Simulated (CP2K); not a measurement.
# AlHSBr (SMILES [SH][Al][Br]): MNDO

Aim: the vertical doublet–quartet gap of AlHSBr at MNDO, from 2 runs. 

The calculation is run with CP2K 2026.2.

3 further runs of the same task are left out: 3 set aside as unsound or not needed.

## (1) Starting point

AlHSBr has 4 atoms, charge 0, and is taken as a doublet. SMILES: `[SH][Al][Br]`. Geometry: relaxed at PBE0-D4/def2-TZVP.

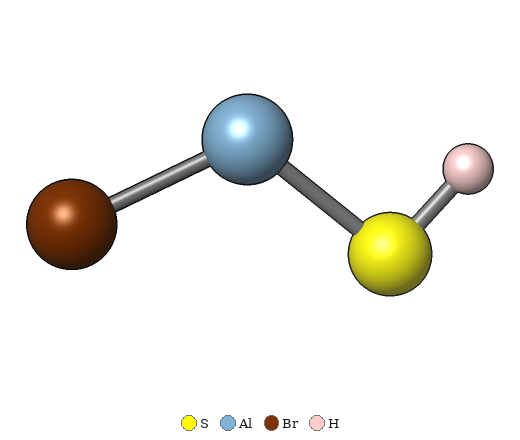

Viewed from a chosen angle; sulfur yellow, aluminium light blue, bromine brown, hydrogen pink.

## (2) The energy at MNDO

Contents of molecule.xyz:

```xyz
4

S      0.335000     1.032000    -0.766800
Al    -0.343200    -0.500000     0.648800
Br     0.369500    -2.610800     0.213000
H     -0.305700     2.018500    -0.115400
```

Contents of job.inp:

```
&FORCE_EVAL
  METHOD QUICKSTEP
  &DFT
    MULTIPLICITY 2
    UKS T
    &QS
      METHOD MNDO
      EPS_DEFAULT 1.0E-10
      &SE
        &COULOMB
          CUTOFF [angstrom] 50
          RC_RANGE [angstrom] 0
        &END
        &EXCHANGE
          CUTOFF [angstrom] 50
          RC_RANGE [angstrom] 0
        &END
      &END
    &END
    &POISSON
      PERIODIC NONE
      POISSON_SOLVER ANALYTIC
    &END
    &SCF
      SCF_GUESS ATOMIC
      EPS_SCF 1.0E-06
      MAX_SCF 100
      ADDED_MOS 8
      &DIAGONALIZATION
        ALGORITHM STANDARD
      &END
      &MIXING
        METHOD DIRECT_P_MIXING
        ALPHA 0.4
      &END
    &END
    &PRINT
      &MOMENTS
        PERIODIC F
        REFERENCE COM
        MAX_MOMENT 1
      &END
      &MO ON
        ENERGIES T
        OCCUPATION_NUMBERS T
        NDIGITS 6
        &EACH
          QS_SCF 0
        &END
        ADD_LAST NUMERIC
      &END
      &HIRSHFELD OFF
      &END
    &END
  &END
  &SUBSYS
    &CELL
      ABC 12.7 16.6 13.4
      PERIODIC NONE
    &END
    &TOPOLOGY
      COORD_FILE_NAME molecule.xyz
      COORD_FILE_FORMAT XYZ
      &CENTER_COORDINATES
      &END
    &END
  &END
&END

&GLOBAL
  PROJECT_NAME job
  RUN_TYPE ENERGY
  PRINT_LEVEL MEDIUM
&END
```

The run is started by

```
$ OMP_NUM_THREADS=1 cp2k.psmp job.inp > job.out
```

What it wrote:

```text
CP2K| version string:                                       CP2K version 2026.2
[...]
 GLOBAL| Method name                                                        CP2K
[...]
 GLOBAL| Run type                                                         ENERGY
[...]
 *** WARNING in qs_environment.F:2191 :: More ADDED_MOs requested for beta ***
 *** spin than available.                                                  ***
 *** WARNING in qs_environment.F:2210 :: More added MOs requested than     ***
 *** available. The full set of unoccupied MOs will be used. Use           ***
 *** 'ADDED_MOS -1' to always use all available MOs and to get rid of this ***
[...]
                             - Atoms:                                          4
[...]
                             - Spherical basis functions:                     13
[...]
 Number of electrons:                                                          9
[...]
     1 P_Mix/Diag. 0.40E+00    0.0     0.61467507       -21.6672576119 -2.17E+01
[...]
    20 DIIS/Diag.  0.11E-06    0.0     0.00000044       -23.4722706436 -6.39E-12
  *** SCF run converged in    20 steps ***
  Core-core repulsion energy [eV]:                            459.66611199305589
  Core Hamiltonian energy [eV]:                             -1071.11732731227426
  Two-electron integral energy [eV]:                          -54.52350229709758
  Electronic energy [eV]:                                   -1098.37907846082317
  Total energy [eV]:                                         -638.71296646776705
  Atomic reference energy [eV]:                               638.82928032180905
  Heat of formation [kcal/mol]:                                 2.68226140716200
[...]
 SE_DIPOLE| Moment [Debye]          2.30347238      -2.20394150      -2.71543742
 SE_DIPOLE| Derivative [a.u.]       0.00000000       0.00000000       0.00000000
 ENERGY| Total FORCE_EVAL ( QS ) energy [hartree]            -23.472270643592275
[...]
```

Run time: 1.2 s. Hardware: 1 thread of AMD EPYC 7R43 (Zen 3), shared host; peak memory 0.18 GiB.

## (3) The quartet, same level

molecule.xyz is that of step 2.

Contents of molecule.inp:

```
&global
 project_name molecule
 run_type ENERGY
 print_level MEDIUM
&end

&force_eval
 method QUICKSTEP
 &dft
  multiplicity 4
  uks T
  &qs
   method MNDO
   eps_default 1.0E-10
   &se
    &coulomb
     cutoff [angstrom] 50
     rc_range [angstrom] 0
    &end
    &exchange
     cutoff [angstrom] 50
     rc_range [angstrom] 0
    &end
   &end
  &end
  &poisson
   periodic NONE
   poisson_solver ANALYTIC
  &end
  &scf
   scf_guess ATOMIC
   eps_scf 1.0E-06
   max_scf 80
   added_mos 8
   &diagonalization
    algorithm STANDARD
   &end
   &mixing
    method DIRECT_P_MIXING
    alpha 0.4
   &end
  &end
  &print
   &moments
    periodic F
    reference COM
    max_moment 1
   &end
   &mo ON
    energies T
    occupation_numbers T
    ndigits 6
    &each
     qs_scf 0
    &end
    add_last NUMERIC
   &end
   &hirshfeld OFF
   &end
  &end
 &end
 &subsys
  &cell
   abc 12.7 16.6 13.4
   periodic NONE
  &end
  &topology
   coord_file_name molecule.xyz
   coord_file_format XYZ
   &center_coordinates
   &end
  &end
 &end
&end
```

The run is started by

```
$ OMP_NUM_THREADS=1 cp2k.psmp molecule.inp > molecule.out
```

What it wrote:

```text
CP2K| version string:                                       CP2K version 2026.2
[...]
 GLOBAL| Method name                                                        CP2K
[...]
 GLOBAL| Run type                                                         ENERGY
[...]
 *** WARNING in qs_environment.F:2191 :: More ADDED_MOs requested for beta ***
 *** spin than available.                                                  ***
 *** WARNING in qs_environment.F:2210 :: More added MOs requested than     ***
 *** available. The full set of unoccupied MOs will be used. Use           ***
 *** 'ADDED_MOS -1' to always use all available MOs and to get rid of this ***
[...]
                             - Atoms:                                          4
[...]
                             - Spherical basis functions:                     13
[...]
 Number of electrons:                                                         10
[...]
     1 P_Mix/Diag. 0.40E+00    0.0     0.61553810       -21.6672576119 -2.17E+01
[...]
    32 DIIS/Diag.  0.12E-06    0.0     0.00000071       -23.3526507549 -2.82E-12
  *** SCF run converged in    32 steps ***
  Core-core repulsion energy [eV]:                            459.66611199305589
  Core Hamiltonian energy [eV]:                             -1049.35157267673435
  Two-electron integral energy [eV]:                          -91.54496615195053
  Electronic energy [eV]:                                   -1095.12405575270964
  Total energy [eV]:                                         -635.45794375965374
  Atomic reference energy [eV]:                               638.82928032180905
  Heat of formation [kcal/mol]:                                77.74487420872498
[...]
 SE_DIPOLE| Moment [Debye]          0.95177757      -1.48565196      -0.95730545
 SE_DIPOLE| Derivative [a.u.]       0.00000000       0.00000000       0.00000000
 ENERGY| Total FORCE_EVAL ( QS ) energy [hartree]            -23.352650754898921
[...]
```

Wall time 1.2 s (1 thread of AMD EPYC 7R43 (Zen 3), shared host); peak memory 0.18 GiB.

## (4) What came out

At MNDO:

| quantity | value |
| --- | --- |
| doublet: total energy | -23.47227 Eh |
| doublet: dipole moment | 4.19 D |
| doublet: HOMO energy (highest over α and β) | -9.03 eV |
| doublet: LUMO energy (lowest over α and β) | -2.36 eV |
| doublet: heat of formation | 2.7 kcal/mol |
| quartet: total energy | -23.35265 Eh |
| quartet: dipole moment | 2.01 D |
| quartet: HOMO energy (highest over α and β) | -6.45 eV |
| quartet: LUMO energy (lowest over α and β) | -2.19 eV |
| quartet: heat of formation | 77.7 kcal/mol |
| vertical energy of the quartet above the doublet | 3.255 eV |

In words: At this shape the quartet lies 3.26 eV (314 kJ/mol) above the doublet.
